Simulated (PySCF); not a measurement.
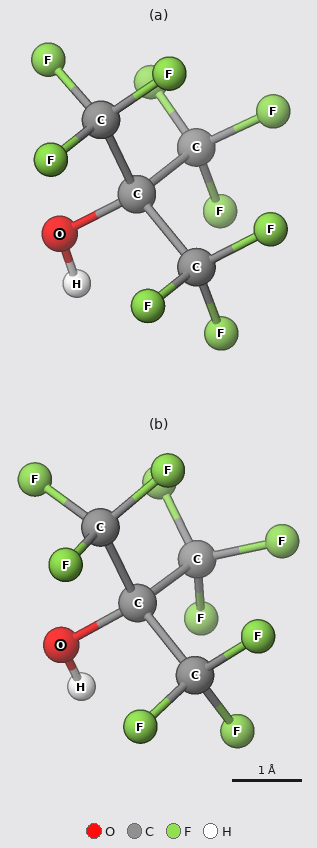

The structure of C4HF9O before (top) and after (bottom) a relaxation, at one scale.

The picture is a ball-and-stick view, seen from a free direction.

The start comes from GFN2-xTB. Its atoms were then displaced at random by about 0.01 Å.

These are results of PBE0-D3(BJ)/def2-SVP geometry optimisation, gas phase in PySCF 2.14.0, density-fitted response routines, not measurements. 

Question: Describe what moved and what it gained.

Answer: After 20 geometry steps the energy has fallen by 0.104 eV. The largest move after the best rigid fit is that of an F atom, 0.34 Å. Largest moves by element: F 0.34 Å, H 0.11 Å, C 0.06 Å, O 0.05 Å. Among the contacts that change: H–O 0.995 → 0.966 Å, C–F 1.321 → 1.337 Å, C–F 1.337 → 1.326 Å, C–C 1.566 → 1.555 Å. Among the angles between lasting bonds that change: C–O–H 111.1° → 108.7°. The run took 3.3 min on 2 threads of Intel(R) Xeon(R) 6975P-C, with other jobs on the host.
